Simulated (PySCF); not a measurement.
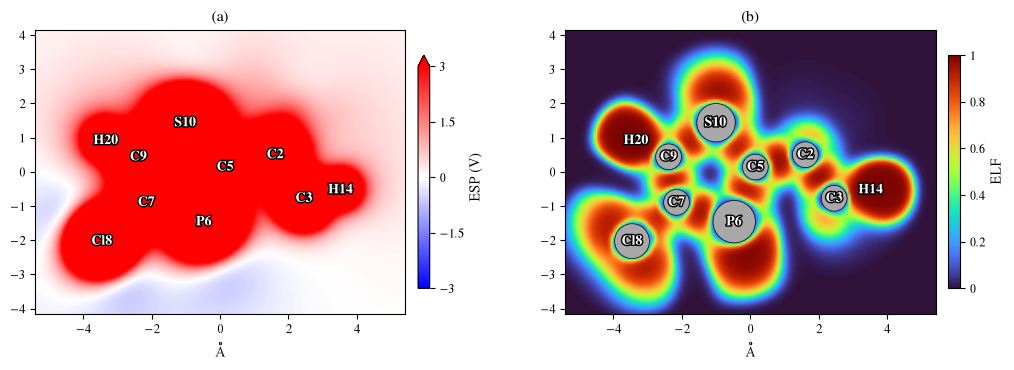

*C₇H₁₀ClPS. (a) molecular electrostatic potential; (b) ELF on the plane of atoms C7, C9 and S10. Grey discs cover the atomic cores in the ELF map.*

Geometry: GFN2-xTB.

These are results of PBE0/pcSseg-1, SCF density, gas phase, non-relativistic in PySCF 2.14.0, not measurements.

```
atom    x (Å)    y (Å)    z (Å)
   C  -1.3303  -1.4611   0.0162
   C  -0.8616  -0.0010   0.0136
   C  -1.4734   0.7288  -1.1817
   C  -1.3033   0.6838   1.3127
   C   0.6406   0.0409  -0.0837
   P   1.5229   0.8035  -1.3398
   C   3.0892   0.3535  -0.6238
  Cl   4.5644   0.8109  -1.3931
   C   3.0910  -0.3535   0.5304
   S   1.5514  -0.7332   1.1704
   H  -1.0088  -1.9616  -0.8944
   H  -2.4151  -1.5067   0.0727
   H  -0.9164  -1.9937   0.8694
   H  -2.5590   0.7017  -1.1230
   H  -1.1528   1.7686  -1.1978
   H  -1.1630   0.2578  -2.1124
   H  -2.3887   0.6981   1.3765
   H  -0.9407   1.7092   1.3401
   H  -0.9105   0.1536   2.1776
   H   3.9589  -0.6889   1.0672
```

### Read the bonding off the picture.

The plane passes through C, P, Cl, S and H nuclei. C–C (1.35 Å): the ELF peaks at about 0.95 between the atoms: a covalent bond. C–S (1.71 Å): the ELF peaks at about 0.90 between the atoms: a covalent bond. C–P (1.71 Å): the ELF peaks at about 0.90 between the atoms; localised, covalent bonding. C–Cl (1.73 Å): the ELF peaks at about 0.90 between the atoms: localised, covalent bonding. C–H (1.07 Å): the ELF climbs to about 1 towards the hydrogen, as it does in any bond to H: an ordinary covalent bond to hydrogen. The ELF also peaks beside Cl8, P6 and S10, away from the bonds: lone-pair regions. Outside the dense part of the molecule the potential is most negative (−0.6 V) near Cl8.

Timing: the PBE0/pcSseg-1 NMR shielding run behind this (20 atoms in its input) took 59 s on one thread (processor not recorded).
